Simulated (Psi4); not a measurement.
# Single-point calculation of F$_{2}$

- system: F$_{2}$, SMILES FF
- method: SCAN/cc-pVTZ-F12, RKS (Psi4 1.11)

The geometry comes from this level: PBE0-D4/def2-TZVP.

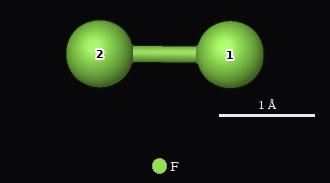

The input geometry (ball-and-stick view, seen on its broad side; atoms are numbered from 1 in the order of the input). Bond lengths as drawn: F–F 1.38 Å.

**Input file (run.py)**
```python
import psi4

psi4.set_memory(1600000000)
psi4.set_num_threads(1)
psi4.core.set_output_file('run.log', False)

molecule = psi4.geometry("""
0 1
F     -1.10341108     0.40137783    -0.55746921
F      1.10341108    -0.40137783     0.55746921
units au
symmetry c1
""")

psi4.set_options({
    'basis': 'cc-pVTZ-F12',
    'puream': True,
    'scf_type': 'pk',
    'dft_radial_points': 99,
    'dft_spherical_points': 590,
})

e_tot, wfn = psi4.energy("scan", return_wfn=True)
print(f'total energy {e_tot:.8f} hartree = {e_tot * 27.211386:.5f} eV')
```

Run on 1 thread of AMD EPYC (Zen 5), 16 GiB of memory available, shared host.

Command:
```bash
python run.py
```

**Log**
```
=> Loading Basis Set <=

    Name: CC-PVTZ-F12
    Role: ORBITAL
    Keyword: BASIS

         ---------------------------------------------------------
                                   SCF
                              RKS Reference
                        1 Threads,   1525 MiB Core
         ---------------------------------------------------------

  ==> Geometry <==

    Molecular point group: c1
    Full point group: D_inf_h

    Geometry (in Bohr), charge = 0, multiplicity = 1:

       Center              X                  Y                   Z               Mass
    ------------   -----------------  -----------------  -----------------  -----------------
         F           -1.299766168963     0.000000000000     0.000000000000    18.998403162730
         F            1.299766168963    -0.000000000000    -0.000000000000    18.998403162730

  Running in c1 symmetry.

  Rotational constants: A = ************  B =      0.93781  C =      0.93781 [cm^-1]
  Rotational constants: A = ************  B =  28114.95425  C =  28114.95425 [MHz]
  Nuclear repulsion =   31.159450805153512

  Charge       = 0
  Multiplicity = 1
  Electrons    = 18
  Nalpha       = 9
  Nbeta        = 9

  ==> Algorithm <==

  SCF Algorithm Type is PK.
  DIIS enabled.
  MOM disabled.
  Fractional occupation disabled.
  Guess Type is SAD.
  Energy threshold   = 1.00e-06
  Density threshold  = 1.00e-06
  Integral threshold = 1.00e-12

  ==> Primary Basis <==

  Basis Set: CC-PVTZ-F12
    Blend: CC-PVTZ-F12
    Number of shells: 34
    Number of basis functions: 106
    Number of Cartesian functions: 124
    Spherical Harmonics?: true
    Max angular momentum: 3

  ==> DFT Potential <==

   => LibXC <=

    Version 7.1.2

   => Composite Functional: SCAN <=

    Deriv               =              1
    GGA                 =           TRUE
    Meta                =           TRUE

    Exchange Hybrid     =          FALSE
    MP2 Hybrid          =          FALSE

   => Exchange Functionals <=

    1.0000   XC_MGGA_X_SCAN

   => Correlation Functionals <=

    1.0000   XC_MGGA_C_SCAN

   => LibXC Density Thresholds  <==

    XC_MGGA_C_SCAN:  1.00E-15
    XC_MGGA_X_SCAN:  1.00E-15

   => Molecular Quadrature <=

    Radial Scheme          =       TREUTLER
    Pruning Scheme         =           NONE
    Nuclear Scheme         =       TREUTLER

    Blocking Scheme        =         OCTREE
    BS radius alpha        =              1
    Pruning alpha          =              1
    Radial Points          =             99
    Spherical Points       =            590
    Total Points           =         115212
    Total Blocks           =            924
    Max Points             =            256
    Max Functions          =            103
    Weights Tolerance      =       1.00E-15

  ==> Integral Setup <==

  Using in-core PK algorithm.
   Calculation information:
      Number of atoms:                   2
      Number of AO shells:              34
      Number of primitives:             68
      Number of atomic orbitals:       124
      Number of basis functions:       106

      Integral cutoff                 1.00e-12
      Number of threads:                 1

  Performing in-core PK
  Using 32165912 doubles for integral storage.
  We computed 173186 shell quartets total.
  Whereas there are 177310 unique shell quartets.

  ==> DiskJK: Disk-Based J/K Matrices <==

    J tasked:                  Yes
    K tasked:                   No
    wK tasked:                  No
    Memory [MiB]:              963
    Schwarz Cutoff:          1E-12

  Cached 20.0% of DFT collocation blocks in 0.153 [GiB].

  Minimum eigenvalue in the overlap matrix is 1.8875654998E-03.
  Reciprocal condition number of the overlap matrix is 3.8043033442E-04.
    Using symmetric orthogonalization.

  ==> Pre-Iterations <==

  SCF Guess: Superposition of Atomic Densities via on-the-fly atomic UHF (no occupation information).

   -------------------------
    Irrep   Nso     Nmo
   -------------------------
     A        106     106
   -------------------------
    Total     106     106
   -------------------------

  ==> Iterations <==

                        Total Energy        Delta E     RMS |[F,P]|

   @RKS iter SAD:  -199.32365731617986   -1.99324e+02   0.00000e+00
   @RKS iter   1:  -199.54149387218789   -2.17837e-01   2.04064e-03 ADIIS/DIIS
   @RKS iter   2:  -199.54668179481178   -5.18792e-03   1.25483e-03 ADIIS/DIIS
   @RKS iter   3:  -199.55062031624621   -3.93852e-03   2.15470e-04 ADIIS/DIIS
   @RKS iter   4:  -199.55073837019961   -1.18054e-04   7.37452e-05 DIIS
   @RKS iter   5:  -199.55075410086064   -1.57307e-05   8.92626e-07 DIIS
   @RKS iter   6:  -199.55075410306262   -2.20197e-09   6.22008e-08 DIIS
  Energy and wave function converged.

  ==> Post-Iterations <==

   Electrons on quadrature grid:
      Ntotal   =   17.9999999883 ; deviation = -1.171e-08

    Orbital Energies [Eh]
    ---------------------

    Doubly Occupied:

       1A    -24.590675     2A    -24.590666     3A     -1.322631
       4A     -1.064778     5A     -0.582152     6A     -0.503248
       7A     -0.503248     8A     -0.362425     9A     -0.362425

    Virtual:

      10A     -0.176539    11A      0.092841    12A      0.095985
      13A      0.122644    14A      0.122644    15A      0.180949
      16A      0.184291    17A      0.184291    18A      0.350794
      19A      0.685557    20A      0.685557    21A      0.691418
      22A      0.747127    23A      0.776708    24A      0.776708
      25A      0.929136    26A      0.944284    27A      0.944308
      28A      1.023822    29A      1.023822    30A      1.241863
      31A      1.253496    32A      1.253540    33A      1.636975
      34A      1.712372    35A      1.712372    36A      1.797085
      37A      2.779931    38A      2.779931    39A      2.867431
      40A      2.867569    41A      2.873979    42A      3.002575
      43A      3.002575    44A      3.024837    45A      3.024837
      46A      3.202850    47A      3.202850    48A      3.264576
      49A      3.303564    50A      3.303564    51A      3.436101
      52A      3.780966    53A      3.781187    54A      3.917908
      55A      3.918096    56A      4.104159    57A      4.104335
      58A      4.188573    59A      4.188573    60A      4.221405
      61A      4.221405    62A      4.294720    63A      4.492095
      64A      4.588462    65A      4.843970    66A      4.843970
      67A      5.167225    68A      6.378305    69A     10.776969
      70A     10.776969    71A     10.795585    72A     10.795664
      73A     10.898639    74A     10.898639    75A     10.957090
      76A     11.027953    77A     11.032683    78A     11.032683
      79A     11.067168    80A     11.067172    81A     11.123654
      82A     11.123654    83A     11.203794    84A     11.203794
      85A     11.515025    86A     11.515025    87A     12.322186
      88A     12.335588    89A     12.866908    90A     12.866957
      91A     12.890479    92A     12.890479    93A     12.905204
      94A     12.973326    95A     12.973377    96A     13.261041
      97A     13.261041    98A     14.638518    99A     45.377989
     100A     45.377989   101A     45.530210   102A     45.530210
     103A     45.752278   104A     46.373342   105A     51.477602
     106A     52.965669

    Final Occupation by Irrep:
              A
    DOCC [     9 ]
    NA   [     9 ]
    NB   [     9 ]

  @RKS Final Energy:  -199.55075410306262

   => Energetics <=

    Nuclear Repulsion Energy =             31.1594508051535115
    One-Electron Energy =                -340.2787615426402112
    Two-Electron Energy =                 130.3083053132878604
    DFT Exchange-Correlation Energy =     -20.7397486788637977
    Empirical Dispersion Energy =           0.0000000000000000
    VV10 Nonlocal Energy =                  0.0000000000000000
    Total Energy =                       -199.5507541030626157

Computation Completed

Properties will be evaluated at   0.000000,   0.000000,   0.000000 [a0]

Properties computed using the SCF density matrix

 Multipole Moments:

 ------------------------------------------------------------------------------------
     Multipole            Electronic (a.u.)      Nuclear  (a.u.)        Total (a.u.)
 ------------------------------------------------------------------------------------

 L = 1.  Multiply by 2.5417464519 to convert [e a0] to [Debye]
 Dipole X            :         -0.0000000            0.0000000           -0.0000000
 Dipole Y            :          0.0000000            0.0000000            0.0000000
 Dipole Z            :         -0.0000000            0.0000000           -0.0000000
 Magnitude           :                                                    0.0000000

 ------------------------------------------------------------------------------------

	total time  =          6 seconds =       0.10 minutes
```

**Standard output**
```
total energy -199.55075410 hartree = -5430.05260 eV
```

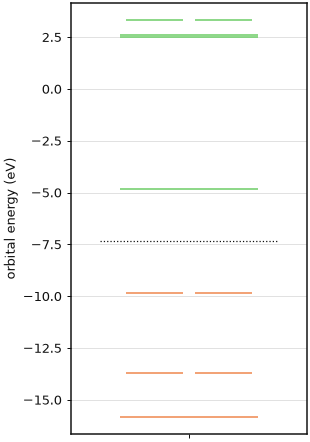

Orbital energies near the frontier; the dotted line parts filled from empty levels, and levels within 0.02 eV of each other stand side by side. Highest filled −9.86 eV, lowest empty −4.80 eV, 5.06 eV apart.

**Summary**

- outcome: converged
- total energy: −199.550754 hartree
- basis functions: 106
- HOMO: −9.86 eV
- LUMO: −4.80 eV
- dipole moment: 0.00 D
- wall time: 6.9 s
- peak memory: 0.64 GiB
